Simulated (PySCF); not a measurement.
**CH₇NSi: geometry relaxation**

System: CH₇NSi.
Method: PBE0-D3(BJ)/def2-SVPD geometry optimisation, gas phase (PySCF 2.14.0).

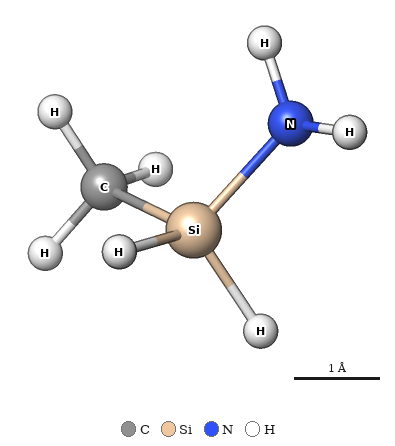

*The input geometry (ball-and-stick view, seen at a tilt).*

### Input file
```
{"job": {"xc": "PBE0", "basis": "def2-SVPD", "d3": "d3bj", "grid": 2, "kind": "geom"}, "charge": 0, "multiplicity": 1}
C      1.002636     0.765776    -0.586486
Si    -0.018643    -0.730973    -0.035719
N     -1.251133    -0.112811     1.000209
H      1.860123     0.451949    -1.173250
H      1.372920     1.325719     0.266656
H      0.419763     1.446731    -1.200337
H      0.753175    -1.656042     0.796841
H     -0.502509    -1.443227    -1.233512
H     -1.755195     0.713872     0.722106
H     -1.881137    -0.760995     1.443492
```

The first line tells a small driver script what to run in PySCF; the rest is the geometry in Å.

Hardware: 1 CPU thread, shared host.

Command:
```bash
OMP_NUM_THREADS=1 python <driver script> task.json out
```

### What the program printed
```
step   0  E = -386.20226319  max force = 0.019096
step   1  E = -386.20406343  max force = 0.003339
step   2  E = -386.20419455  max force = 0.001231
step   3  E = -386.20421576  max force = 0.000365
step   4  E = -386.20422375  max force = 0.000461
step   5  E = -386.20424190  max force = 0.000851
step   6  E = -386.20425614  max force = 0.000816
step   7  E = -386.20426616  max force = 0.000357
optimisation converged
```

### Trajectory as extended XYZ (Å, eV, eV/Å), 8 frames, from step=0 to step=7
```
10
Properties=species:S:1:pos:R:3:forces:R:3 step=0 energy=-10509.09886
C     1.0026    0.7658   -0.5865   -0.2788  -0.6886   0.1764
Si   -0.0186   -0.7310   -0.0357    0.4126   0.9820  -0.1363
N    -1.2511   -0.1128    1.0002   -0.3043   0.0491   0.1874
H     1.8601    0.4520   -1.1732    0.4045  -0.1453  -0.3126
H     1.3729    1.3257    0.2667    0.1308   0.1945   0.4438
H     0.4198    1.4467   -1.2003   -0.3264   0.2530  -0.2895
H     0.7532   -1.6560    0.7968    0.3680  -0.4426   0.1814
H    -0.5025   -1.4432   -1.2335   -0.1244  -0.2851  -0.3868
H    -1.7552    0.7139    0.7221   -0.1189   0.2087  -0.0614
H    -1.8811   -0.7610    1.4435   -0.1632  -0.1255   0.1977
10
Properties=species:S:1:pos:R:3:forces:R:3 step=1 energy=-10509.14785
C     1.0595    0.7242   -0.5954   -0.0688   0.1330   0.0348
Si   -0.0339   -0.6873   -0.0259    0.1249  -0.1717  -0.1595
N    -1.3122   -0.0683    0.9806    0.0031   0.0452   0.0027
H     1.9100    0.3663   -1.1947   -0.0441  -0.0664   0.0152
H     1.4594    1.2825    0.2649   -0.0127  -0.0166  -0.0167
H     0.4925    1.4313   -1.2224    0.0191  -0.0129   0.0228
H     0.7515   -1.6765    0.7778   -0.0672   0.0390   0.0492
H    -0.5213   -1.4330   -1.2410    0.0165   0.0521   0.0273
H    -1.8386    0.7393    0.6713    0.0044  -0.0100   0.0137
H    -1.9142   -0.7079    1.4825    0.0250   0.0083   0.0105
10
Properties=species:S:1:pos:R:3:forces:R:3 step=2 energy=-10509.15142
C     1.0525    0.7267   -0.5934   -0.0124   0.0622   0.0137
Si   -0.0300   -0.6934   -0.0334    0.0335  -0.0633  -0.0455
N    -1.3032   -0.0673    0.9756   -0.0190   0.0139  -0.0004
H     1.9013    0.3620   -1.1900   -0.0001  -0.0165  -0.0085
H     1.4496    1.2829    0.2685    0.0018  -0.0144  -0.0038
H     0.4868    1.4330   -1.2208    0.0023  -0.0109   0.0034
H     0.7404   -1.6791    0.7855   -0.0174   0.0100   0.0223
H    -0.5142   -1.4337   -1.2494    0.0070   0.0172  -0.0052
H    -1.8279    0.7423    0.6695   -0.0037  -0.0042   0.0067
H    -1.9025   -0.7027    1.4854    0.0080   0.0060   0.0174
10
Properties=species:S:1:pos:R:3:forces:R:3 step=3 energy=-10509.15200
C     1.0509    0.7281   -0.5933    0.0083   0.0028   0.0038
Si   -0.0291   -0.6960   -0.0372   -0.0055   0.0002   0.0099
N    -1.3017   -0.0677    0.9734   -0.0107  -0.0044  -0.0188
H     1.8989    0.3612   -1.1902    0.0004   0.0038  -0.0061
H     1.4480    1.2818    0.2698    0.0051  -0.0053   0.0008
H     0.4850    1.4338   -1.2205   -0.0040  -0.0022  -0.0008
H     0.7344   -1.6794    0.7903   -0.0017  -0.0003   0.0035
H    -0.5092   -1.4329   -1.2560    0.0018   0.0046  -0.0062
H    -1.8278    0.7417    0.6695   -0.0041  -0.0031   0.0011
H    -1.8968   -0.7000    1.4918    0.0102   0.0040   0.0127
10
Properties=species:S:1:pos:R:3:forces:R:3 step=4 energy=-10509.15222
C     1.0512    0.7286   -0.5933    0.0109  -0.0170   0.0009
Si   -0.0291   -0.6963   -0.0385   -0.0124   0.0178   0.0230
N    -1.3025   -0.0682    0.9716   -0.0059  -0.0049  -0.0237
H     1.8979    0.3615   -1.1922   -0.0010   0.0068  -0.0042
H     1.4500    1.2800    0.2702    0.0040   0.0004   0.0009
H     0.4845    1.4346   -1.2192   -0.0040   0.0034   0.0006
H     0.7318   -1.6787    0.7923    0.0014  -0.0041  -0.0028
H    -0.5069   -1.4314   -1.2591    0.0004  -0.0002  -0.0043
H    -1.8316    0.7393    0.6679   -0.0038  -0.0037  -0.0006
H    -1.8925   -0.6988    1.4978    0.0105   0.0015   0.0102
10
Properties=species:S:1:pos:R:3:forces:R:3 step=5 energy=-10509.15271
C     1.0530    0.7294   -0.5932    0.0099  -0.0437  -0.0050
Si   -0.0296   -0.6956   -0.0409   -0.0158   0.0388   0.0329
N    -1.3064   -0.0694    0.9658    0.0023   0.0009  -0.0229
H     1.8946    0.3625   -1.1997   -0.0035   0.0076  -0.0001
H     1.4590    1.2744    0.2708    0.0002   0.0103   0.0003
H     0.4836    1.4384   -1.2132   -0.0016   0.0133   0.0054
H     0.7255   -1.6764    0.7967    0.0041  -0.0096  -0.0119
H    -0.5017   -1.4272   -1.2658   -0.0010  -0.0080   0.0008
H    -1.8468    0.7298    0.6608   -0.0034  -0.0053  -0.0035
H    -1.8784   -0.6952    1.5165    0.0089  -0.0041   0.0039
10
Properties=species:S:1:pos:R:3:forces:R:3 step=6 energy=-10509.15310
C     1.0553    0.7298   -0.5931    0.0051  -0.0419  -0.0079
Si   -0.0305   -0.6935   -0.0422   -0.0093   0.0346   0.0226
N    -1.3110   -0.0703    0.9600    0.0058   0.0083  -0.0109
H     1.8908    0.3635   -1.2085   -0.0040   0.0046   0.0023
H     1.4697    1.2687    0.2707   -0.0022   0.0116  -0.0002
H     0.4837    1.4440   -1.2052    0.0010   0.0144   0.0078
H     0.7207   -1.6743    0.7990    0.0031  -0.0092  -0.0120
H    -0.4980   -1.4236   -1.2698   -0.0009  -0.0096   0.0035
H    -1.8648    0.7181    0.6518   -0.0037  -0.0055  -0.0049
H    -1.8632   -0.6917    1.5350    0.0050  -0.0072  -0.0003
10
Properties=species:S:1:pos:R:3:forces:R:3 step=7 energy=-10509.15337
C     1.0578    0.7299   -0.5933   -0.0007  -0.0184  -0.0064
Si   -0.0314   -0.6906   -0.0427   -0.0004   0.0120   0.0024
N    -1.3153   -0.0705    0.9556    0.0066   0.0131   0.0058
H     1.8870    0.3642   -1.2172   -0.0021   0.0003   0.0021
H     1.4804    1.2637    0.2699   -0.0019   0.0055   0.0003
H     0.4848    1.4509   -1.1965    0.0020   0.0081   0.0056
H     0.7176   -1.6724    0.7994    0.0005  -0.0041  -0.0052
H    -0.4963   -1.4214   -1.2710    0.0000  -0.0052   0.0029
H    -1.8830    0.7058    0.6427   -0.0044  -0.0049  -0.0047
H    -1.8489   -0.6889    1.5507    0.0003  -0.0064  -0.0028
```

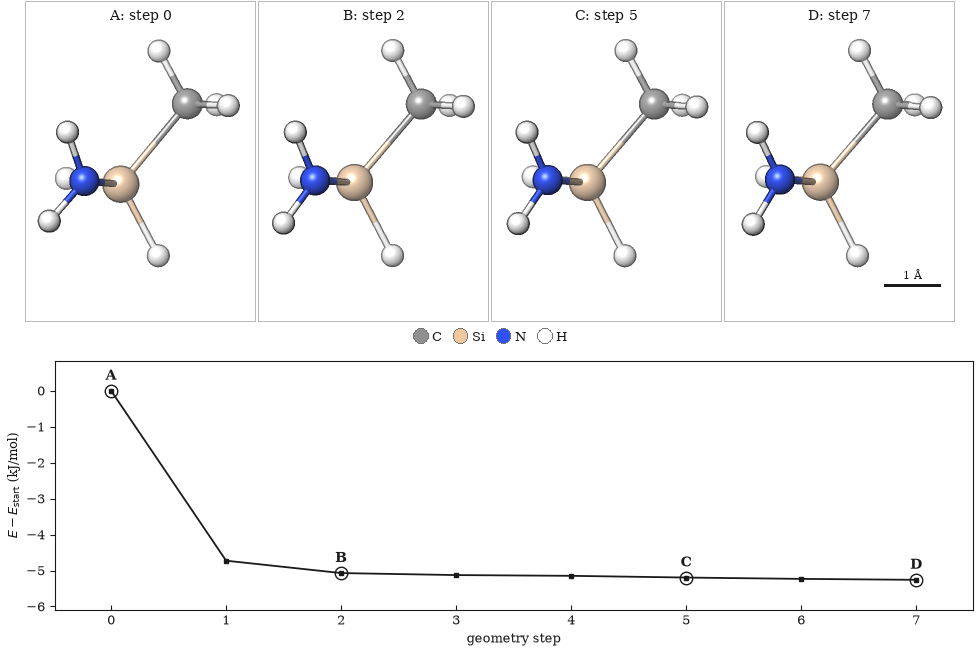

*Frames of the relaxation (ball-and-stick view, seen at an oblique angle) above the curves, on which the letters mark them (steps are counted from 0).*

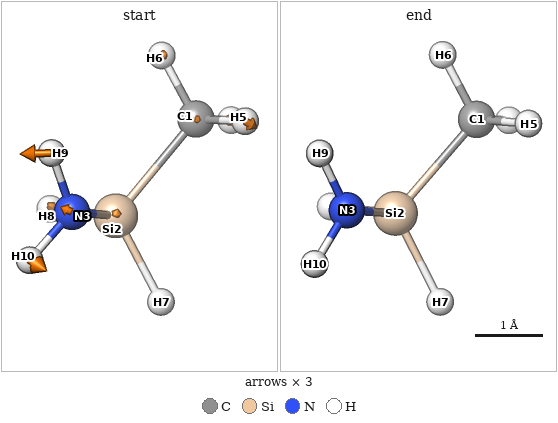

*Before (left) and after (right) the relaxation, at one scale (ball-and-stick view, seen at an oblique angle). The orange arrows give the displacements, magnified 3 times.*

The energy falls by 5.26 kJ/mol in 7 geometry steps. The largest force component goes from 0.98 to 0.018 eV/Å. The largest move after the best rigid fit is that of H9, 0.16 Å. By element the largest moves are H 0.16 Å, N 0.07 Å, Si 0.04 Å, C 0.03 Å. Distances before and after: Si2–H7 1.464 → 1.495 Å, Si2–H8 1.475 → 1.503 Å, C1–Si2 1.894 → 1.873 Å, Si2–N3 1.725 → 1.741 Å. Among the angles that change: C1–Si2–N3 106.1° → 109.1°, H7–Si2–H8 109.2° → 107.2°. (Atoms are counted from 1 in the order of the input.)

### Summary

| quantity | value |
| --- | --- |
| outcome | converged |
| total energy | −386.204266 hartree |
| dipole moment | 0.94 D |
| point group | C1 |
| wall time | 28 s |
| peak memory | 0.55 GiB |

Hardware: one thread of Arm Neoverse V2. The machine was shared with other jobs.
